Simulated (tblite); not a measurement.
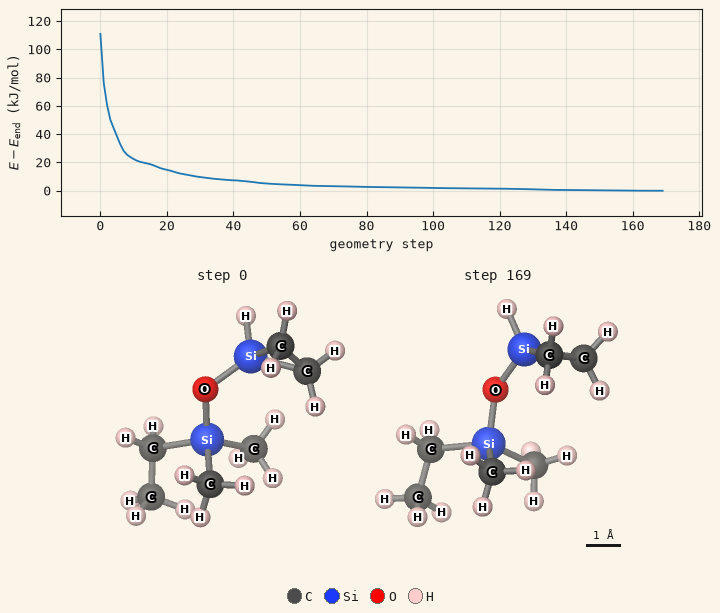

First and last geometry of a relaxation of C6H16OSi2, with the history of the run. Style: ball-and-stick. Shown from a free direction.

Computed with tblite, GFN2-xTB geometry optimisation, gas phase. 

Question: Read the history and describe the run.

Answer: It converged. The largest move after the best rigid fit is that of an H atom, 1.23 Å. Largest moves by element: H 1.23 Å, O 0.89 Å, C 0.55 Å, Si 0.31 Å. Some distances before and after: O–Si 1.692 → 1.620 Å, C–Si 1.851 → 1.904 Å, C–C 1.509 → 1.555 Å, C–H 1.128 → 1.089 Å. Bond angles that change, for instance: Si–O–Si 116.1° → 147.7°, O–Si–H 118.2° → 105.6°, C–Si–H 113.1° → 125.7°. Among other motions, torsion angles change about O–Si by about 75°, O–Si by about 60°, C–Si by about 55°. After 169 geometry steps the energy has fallen by 111.0 kJ/mol.
